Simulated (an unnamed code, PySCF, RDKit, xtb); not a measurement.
# Isomers of C2H9AlO2Si, a sample narrowed down, part 2 of 4

Which of a sample of isomers of C2H9AlO2Si is the most stable in the gas at 298.15 K, and what are its properties? The sample is small against all isomers, and the most stable one of this formula need not be in it.

xtb, the unnamed code and PySCF; isolated molecules.

## 5. Relaxing the best candidates

3 candidates are relaxed at PBE0-D3(BJ)/def2-SVP (chosen among the lowest in one piece, one conformer a pattern). The first, c126b:

input.yaml

```yaml
crystal:
  periodic: [false, false, false]
  atoms:
    - {symbol: C, position_ang: [-3.266576, -0.962712, 1.309890]}
    - {symbol: C, position_ang: [-0.063400, -1.937628, -1.546406]}
    - {symbol: Al, position_ang: [-1.100179, -0.430784, -0.765416]}
    - {symbol: O, position_ang: [-2.271132, -0.726581, 0.359372]}
    - {symbol: O, position_ang: [-0.749242, 1.142563, -1.257142]}
    - {symbol: Si, position_ang: [-0.411114, 2.653517, -1.750648]}
    - {symbol: H, position_ang: [-4.250279, -0.728324, 0.894337]}
    - {symbol: H, position_ang: [-3.252298, -2.014446, 1.609138]}
    - {symbol: H, position_ang: [-3.101286, -0.341346, 2.193230]}
    - {symbol: H, position_ang: [0.663992, -2.324817, -0.833475]}
    - {symbol: H, position_ang: [-0.717099, -2.766265, -1.814049]}
    - {symbol: H, position_ang: [0.479472, -1.620242, -2.434493]}
    - {symbol: H, position_ang: [0.350956, 3.302015, -0.681054]}
    - {symbol: H, position_ang: [0.384433, 2.535181, -2.976307]}
    - {symbol: H, position_ang: [-1.680822, 3.337324, -2.004576]}
basis:
  gaussian:
    orbitals: def2-SVP
scf:
  lower_state_search: "off"
hamiltonian:
  xc: pbe0
  dispersion: d3bj
relax:
  f_tol: 0.006
```

Command:

```
$ dft run input.yaml --threads 4 --pin off --max-ram 7830MiB --events-out events.jsonl --progress --plain --runs-dir runs
```

Standard output:

```text
Warning: RAYON_NUM_THREADS=4 ignored (pool sized by the plan → 4); use --threads N
The last accepted step is kept in runs//last_step.txt (removed where the run ends without a failure and the disk answers)
Functional definition: PBE0
  name "PBE0"
  parameter a = 0.25
  parameter kappa = 0.804
  parameter beta = 0.06672455060314922
  exchange = (1 - a)*pbe_x(kappa = kappa, mu = beta*pi^2/3) + a*exact_x
  correlation = pbe_c(beta = beta)
these checks for a lower state are left out or cut short: stability, starts, cluster_reference, orbital_swaps, neighbouring_geometries, increment
1433 factors; integrals over basis functions are off by at most 3.9e-4 eV
mean field evaluation 1: about -20757.7224 eV, gradient 7.9e1 eV
mean field evaluation 2: about -20743.4962 eV, gradient 1.2e2 eV
mean field evaluation 4: about -20770.0727 eV, gradient 4.5e0 eV
mean field evaluation 8: about -20770.1443 eV, gradient 4.0e-2 eV
mean field evaluation 16: about -20770.1443 eV, gradient 4.5e-6 eV
mean field -20770.14434851 eV, -763.2887262984 hartree, gradient 4.5e-6 eV, S^2 0.000000; 0 other end points of the search recorded, 0 dependent functions left out
the calculation of the forces begins
reference -20770.14438622 eV, -763.2887276840 hartree; 32, 32 occupied and 105, 105 virtual orbitals, 1433 factors
relax step   1: F+E_penalty+E_count = -20770.38413904 eV  Δ(F+E_penalty+E_count) = +0.000e0 eV  max|allowed force component| = 9.607e-1 eV/Å  Δτ_max = 0.0000 Å  (14 SCF iters, accepted)
these checks for a lower state are left out or cut short: stability, starts, cluster_reference, orbital_swaps, neighbouring_geometries, increment
1433 factors; integrals over basis functions are off by at most 4.1e-4 eV
mean field -20770.25989927 eV, -763.2929727104 hartree, gradient 1.0e-6 eV, S^2 0.000000; 0 other end points of the search recorded, 0 dependent functions left out
the calculation of the forces begins
reference -20770.25993706 eV, -763.2929740993 hartree; 32, 32 occupied and 105, 105 virtual orbitals, 1433 factors
relax step   2: F+E_penalty+E_count = -20770.49868590 eV  Δ(F+E_penalty+E_count) = -1.145e-1 eV  max|allowed force component| = 4.993e-1 eV/Å  Δτ_max = 0.0773 Å  (20 SCF iters, accepted)
these checks for a lower state are left out or cut short: stability, starts, cluster_reference, orbital_swaps, neighbouring_geometries, increment
1433 factors; integrals over basis functions are off by at most 4.2e-4 eV
mean field -20770.27406675 eV, -763.2934933558 hartree, gradient 1.1e-6 eV, S^2 0.000000; 0 other end points of the search recorded, 0 dependent functions left out
the calculation of the forces begins
reference -20770.27410445 eV, -763.2934947413 hartree; 32, 32 occupied and 105, 105 virtual orbitals, 1433 factors
relax step   3: F+E_penalty+E_count = -20770.51257719 eV  Δ(F+E_penalty+E_count) = -1.389e-2 eV  max|allowed force component| = 1.202e-1 eV/Å  Δτ_max = 0.0253 Å  (21 SCF iters, accepted)
[... from here on, the SCF cycles and remarks between the steps are left out ...]
relax step   4: F+E_penalty+E_count = -20770.51421164 eV  Δ(F+E_penalty+E_count) = -1.634e-3 eV  max|allowed force component| = 3.961e-2 eV/Å  Δτ_max = 0.0182 Å  (21 SCF iters, accepted)
relax step   5: F+E_penalty+E_count = -20770.51756717 eV  Δ(F+E_penalty+E_count) = -3.356e-3 eV  max|allowed force component| = 7.780e-2 eV/Å  Δτ_max = 0.0529 Å  (20 SCF iters, accepted)
relax step   6: F+E_penalty+E_count = -20770.51880732 eV  Δ(F+E_penalty+E_count) = -1.240e-3 eV  max|allowed force component| = 8.875e-2 eV/Å  Δτ_max = 0.0251 Å  (21 SCF iters, accepted)
relax step   7: F+E_penalty+E_count = -20770.52389032 eV  Δ(F+E_penalty+E_count) = -5.083e-3 eV  max|allowed force component| = 1.026e-1 eV/Å  Δτ_max = 0.0566 Å  (19 SCF iters, accepted)
relax step   8: F+E_penalty+E_count = -20770.52701825 eV  Δ(F+E_penalty+E_count) = -3.128e-3 eV  max|allowed force component| = 1.572e-1 eV/Å  Δτ_max = 0.0550 Å  (20 SCF iters, accepted)
relax step   9: F+E_penalty+E_count = -20770.53017530 eV  Δ(F+E_penalty+E_count) = -3.157e-3 eV  max|allowed force component| = 2.008e-1 eV/Å  Δτ_max = 0.0569 Å  (20 SCF iters, accepted)
relax step  10: F+E_penalty+E_count = -20770.53374884 eV  Δ(F+E_penalty+E_count) = -3.574e-3 eV  max|allowed force component| = 4.625e-1 eV/Å  Δτ_max = 0.1482 Å  (17 SCF iters, accepted)
relax step  11: F+E_penalty+E_count = -20770.55088488 eV  Δ(F+E_penalty+E_count) = -1.714e-2 eV  max|allowed force component| = 5.368e-1 eV/Å  Δτ_max = 0.1105 Å  (19 SCF iters, accepted)
relax step  12: F+E_penalty+E_count = -20770.56740017 eV  Δ(F+E_penalty+E_count) = -1.652e-2 eV  max|allowed force component| = 5.864e-2 eV/Å  Δτ_max = 0.1005 Å  (19 SCF iters, accepted)
relax step  13: F+E_penalty+E_count = -20770.57017530 eV  Δ(F+E_penalty+E_count) = -2.775e-3 eV  max|allowed force component| = 6.665e-2 eV/Å  Δτ_max = 0.0967 Å  (19 SCF iters, accepted)
relax step  14: F+E_penalty+E_count = -20770.57154586 eV  Δ(F+E_penalty+E_count) = -1.371e-3 eV  max|allowed force component| = 5.358e-2 eV/Å  Δτ_max = 0.0606 Å  (20 SCF iters, accepted)
relax step  15: F+E_penalty+E_count = -20770.57226965 eV  Δ(F+E_penalty+E_count) = -7.238e-4 eV  max|allowed force component| = 5.005e-2 eV/Å  Δτ_max = 0.0171 Å  (21 SCF iters, accepted)
relax step  16: F+E_penalty+E_count = -20770.57483885 eV  Δ(F+E_penalty+E_count) = -2.569e-3 eV  max|allowed force component| = 2.574e-2 eV/Å  Δτ_max = 0.1057 Å  (19 SCF iters, accepted)
relax step  17: F+E_penalty+E_count = -20770.57117648 eV  Δ(F+E_penalty+E_count) = +3.662e-3 eV  max|allowed force component| = 3.625e-1 eV/Å  Δτ_max = 0.1953 Å  (18 SCF iters, rejected (line search))
relax step  18: F+E_penalty+E_count = -20770.57686041 eV  Δ(F+E_penalty+E_count) = -2.022e-3 eV  max|allowed force component| = 4.694e-2 eV/Å  Δτ_max = 0.0950 Å  (19 SCF iters, accepted)
relax step  19: F+E_penalty+E_count = -20770.57737474 eV  Δ(F+E_penalty+E_count) = -5.143e-4 eV  max|allowed force component| = 1.666e-1 eV/Å  Δτ_max = 0.0956 Å  (19 SCF iters, accepted)
relax step  20: F+E_penalty+E_count = -20770.57874161 eV  Δ(F+E_penalty+E_count) = -1.367e-3 eV  max|allowed force component| = 1.065e-1 eV/Å  Δτ_max = 0.0306 Å  (21 SCF iters, accepted)
relax step  21: F+E_penalty+E_count = -20770.58132398 eV  Δ(F+E_penalty+E_count) = -2.582e-3 eV  max|allowed force component| = 2.953e-2 eV/Å  Δτ_max = 0.0724 Å  (19 SCF iters, accepted)
relax step  22: F+E_penalty+E_count = -20770.57997201 eV  Δ(F+E_penalty+E_count) = +1.352e-3 eV  max|allowed force component| = 2.911e-1 eV/Å  Δτ_max = 0.1786 Å  (18 SCF iters, rejected (line search))
relax step  23: F+E_penalty+E_count = -20770.58155416 eV  Δ(F+E_penalty+E_count) = -2.302e-4 eV  max|allowed force component| = 7.186e-2 eV/Å  Δτ_max = 0.0825 Å  (19 SCF iters, accepted)
relax step  24: F+E_penalty+E_count = -20770.58356045 eV  Δ(F+E_penalty+E_count) = -2.006e-3 eV  max|allowed force component| = 1.582e-1 eV/Å  Δτ_max = 0.0976 Å  (19 SCF iters, accepted)
relax step  25: F+E_penalty+E_count = -20770.58493777 eV  Δ(F+E_penalty+E_count) = -1.377e-3 eV  max|allowed force component| = 5.582e-2 eV/Å  Δτ_max = 0.0157 Å  (13 SCF iters, accepted)
relax step  26: F+E_penalty+E_count = -20770.58585698 eV  Δ(F+E_penalty+E_count) = -9.192e-4 eV  max|allowed force component| = 3.985e-2 eV/Å  Δτ_max = 0.0499 Å  (20 SCF iters, accepted)
relax step  27: F+E_penalty+E_count = -20770.58608081 eV  Δ(F+E_penalty+E_count) = -2.238e-4 eV  max|allowed force component| = 1.393e-1 eV/Å  Δτ_max = 0.1180 Å  (18 SCF iters, accepted)
relax step  28: F+E_penalty+E_count = -20770.58718480 eV  Δ(F+E_penalty+E_count) = -1.104e-3 eV  max|allowed force component| = 4.046e-2 eV/Å  Δτ_max = 0.0157 Å  (21 SCF iters, accepted)
relax step  29: F+E_penalty+E_count = -20770.58754426 eV  Δ(F+E_penalty+E_count) = -3.595e-4 eV  max|allowed force component| = 1.556e-2 eV/Å  Δτ_max = 0.0388 Å  (20 SCF iters, accepted)
relax step  30: F+E_penalty+E_count = -20770.58775233 eV  Δ(F+E_penalty+E_count) = -2.081e-4 eV  max|allowed force component| = 4.950e-2 eV/Å  Δτ_max = 0.0582 Å  (19 SCF iters, accepted)
relax step  31: F+E_penalty+E_count = -20770.58791979 eV  Δ(F+E_penalty+E_count) = -1.675e-4 eV  max|allowed force component| = 2.229e-2 eV/Å  Δτ_max = 0.0115 Å  (12 SCF iters, accepted)
relax step  32: F+E_penalty+E_count = -20770.58811654 eV  Δ(F+E_penalty+E_count) = -1.967e-4 eV  max|allowed force component| = 8.465e-3 eV/Å  Δτ_max = 0.0298 Å  (20 SCF iters, accepted)
relax step  33: F+E_penalty+E_count = -20770.58818442 eV  Δ(F+E_penalty+E_count) = -6.788e-5 eV  max|allowed force component| = 5.533e-2 eV/Å  Δτ_max = 0.0594 Å  (19 SCF iters, accepted)
relax step  34: F+E_penalty+E_count = -20770.58832864 eV  Δ(F+E_penalty+E_count) = -1.442e-4 eV  max|allowed force component| = 1.464e-2 eV/Å  Δτ_max = 0.0080 Å  (12 SCF iters, accepted)
relax step  35: F+E_penalty+E_count = -20770.58842500 eV  Δ(F+E_penalty+E_count) = -9.636e-5 eV  max|allowed force component| = 5.624e-3 eV/Å  Δτ_max = 0.0216 Å  (21 SCF iters, accepted)
relax step  36: F+E_penalty+E_count = -20770.58769901 eV  Δ(F+E_penalty+E_count) = +7.260e-4 eV  max|allowed force component| = 1.461e-1 eV/Å  Δτ_max = 0.1004 Å  (19 SCF iters, rejected (line search))
relax step  37: F+E_penalty+E_count = -20770.58857393 eV  Δ(F+E_penalty+E_count) = -1.489e-4 eV  max|allowed force component| = 1.541e-2 eV/Å  Δτ_max = 0.0428 Å  (20 SCF iters, accepted)
relax step  38: F+E_penalty+E_count = -20770.58844424 eV  Δ(F+E_penalty+E_count) = +1.297e-4 eV  max|allowed force component| = 7.745e-2 eV/Å  Δτ_max = 0.0550 Å  (20 SCF iters, rejected (line search))
relax step  39: F+E_penalty+E_count = -20770.58864689 eV  Δ(F+E_penalty+E_count) = -7.296e-5 eV  max|allowed force component| = 2.050e-2 eV/Å  Δτ_max = 0.0269 Å  (20 SCF iters, accepted)
relax step  40: F+E_penalty+E_count = -20770.58869406 eV  Δ(F+E_penalty+E_count) = -4.718e-5 eV  max|allowed force component| = 2.857e-2 eV/Å  Δτ_max = 0.0274 Å  (20 SCF iters, accepted)
relax step  41: F+E_penalty+E_count = -20770.58873076 eV  Δ(F+E_penalty+E_count) = -3.670e-5 eV  max|allowed force component| = 2.312e-2 eV/Å  Δτ_max = 0.0109 Å  (11 SCF iters, accepted)
relax step  42: F+E_penalty+E_count = -20770.58877879 eV  Δ(F+E_penalty+E_count) = -4.803e-5 eV  max|allowed force component| = 1.228e-2 eV/Å  Δτ_max = 0.0307 Å  (20 SCF iters, accepted)
relax step  43: F+E_penalty+E_count = -20770.58880401 eV  Δ(F+E_penalty+E_count) = -2.522e-5 eV  max|allowed force component| = 3.205e-2 eV/Å  Δτ_max = 0.0392 Å  (20 SCF iters, accepted)
relax step  44: F+E_penalty+E_count = -20770.58883559 eV  Δ(F+E_penalty+E_count) = -3.159e-5 eV  max|allowed force component| = 1.188e-2 eV/Å  Δτ_max = 0.0100 Å  (12 SCF iters, accepted)
relax step  45: F+E_penalty+E_count = -20770.58884466 eV  Δ(F+E_penalty+E_count) = -9.065e-6 eV  max|allowed force component| = 3.677e-3 eV/Å  Δτ_max = 0.0048 Å  (12 SCF iters, accepted)
relax step  46: F+E_penalty+E_count = -20770.58885657 eV  Δ(F+E_penalty+E_count) = -1.191e-5 eV  max|allowed force component| = 2.286e-3 eV/Å  Δτ_max = 0.0125 Å  (12 SCF iters, accepted)
relax step  47: F+E_penalty+E_count = -20770.58886483 eV  Δ(F+E_penalty+E_count) = -8.262e-6 eV  max|allowed force component| = 8.553e-3 eV/Å  Δτ_max = 0.0252 Å  (21 SCF iters, accepted)
these checks for a lower state are left out or cut short: stability, starts, cluster_reference, orbital_swaps, neighbouring_geometries, increment
1433 factors; integrals over basis functions are off by at most 5.0e-4 eV
mean field -20770.34161392 eV, -763.2959756682 hartree, gradient 5.3e-7 eV, S^2 0.000000; 0 other end points of the search recorded, 0 dependent functions left out
the calculation of the forces begins
reference -20770.34165123 eV, -763.2959770396 hartree; 32, 32 occupied and 105, 105 virtual orbitals, 1433 factors
relax step  48: F+E_penalty+E_count = -20770.58886929 eV  Δ(F+E_penalty+E_count) = -4.465e-6 eV  max|allowed force component| = 3.247e-3 eV/Å  Δτ_max = 0.0010 Å  (12 SCF iters, accepted)
Total energy: -20770.58890661 eV, -763.3050635071 hartree
Atom 0 at    -3.222578    -0.621633     1.040833 Å, force     0.000274    -0.000483    -0.000178 eV/Å
Atom 1 at     0.037396    -2.126267    -1.696705 Å, force     0.002469    -0.001826    -0.000956 eV/Å
Atom 2 at    -1.030307    -0.771332    -0.823297 Å, force    -0.001220    -0.000604    -0.000127 eV/Å
Atom 3 at    -2.265110    -1.230637     0.242131 Å, force    -0.000524     0.001490     0.000573 eV/Å
Atom 4 at    -0.771900     0.889162    -1.089463 Å, force     0.001011     0.002319    -0.001606 eV/Å
Atom 5 at    -0.553218     2.497690    -1.332069 Å, force     0.000153    -0.002443     0.000650 eV/Å
Atom 6 at    -4.239046    -0.934347     0.741098 Å, force     0.000227     0.000104     0.000031 eV/Å
Atom 7 at    -3.091227    -0.911409     2.098919 Å, force    -0.000021     0.000055    -0.000029 eV/Å
Atom 8 at    -3.187095     0.483344     0.991702 Å, force     0.000059    -0.000146    -0.000101 eV/Å
Atom 9 at     1.102333    -2.020998    -1.432414 Å, force    -0.003240    -0.000992    -0.001104 eV/Å
Atom 10 at    -0.286827    -3.139382    -1.415587 Å, force     0.001337     0.002577    -0.001040 eV/Å
Atom 11 at    -0.027885    -2.035646    -2.793224 Å, force     0.000292    -0.000399     0.003247 eV/Å
Atom 12 at     0.176856     3.106589    -0.177322 Å, force    -0.000383     0.000235     0.000507 eV/Å
Atom 13 at     0.244216     2.739951    -2.574204 Å, force    -0.000323     0.000211    -0.000244 eV/Å
Atom 14 at    -1.870183     3.192371    -1.477996 Å, force    -0.000112    -0.000100     0.000377 eV/Å
Dipole moment:    -0.012019    -0.040796     0.009743 e Å
Checks for a lower state left out: stability, starts, cluster_reference, orbital_swaps, neighbouring_geometries, increment
```

Wall time 92 s (4 threads of Arm Neoverse V1, shared host); peak memory 0.3 GiB.

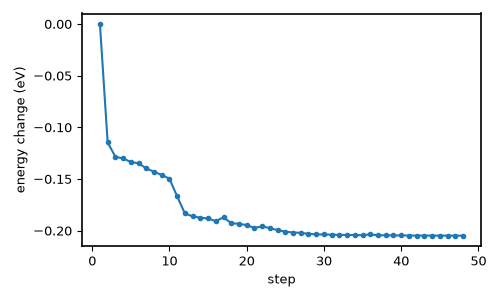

Energy along the run, all evaluated steps.

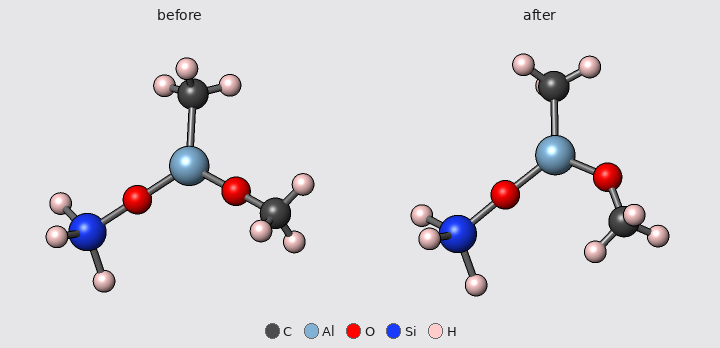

Before and after, at one scale.

After the run. Bond lengths: C2–Al3 1.934 Å, C1–O4 1.388 Å, Al3–O4 1.694 Å, Al3–O5 1.701 Å, O5–Si6 1.641 Å, C1–H7 1.105 Å, C1–H8 1.105 Å, C1–H9 1.107 Å, C2–H10 1.102 Å, C2–H11 1.100 Å, C2–H12 1.102 Å, Si6–H13 1.496 Å, Si6–H14 1.496 Å, Si6–H15 1.496 Å. Some angles: C2–Al3–O4 119.8°, C2–Al3–O5 122.0°, O4–Al3–O5 118.3°, C1–O4–Al3 138.2°, Al3–O5–Si6 178.8°, Al3–C2–H10 111.0°, Al3–C2–H11 111.5°, Al3–C2–H12 111.0°, O4–C1–H7 110.8°, O4–C1–H8 110.7°.

(Part 2 of 4 ends here.)
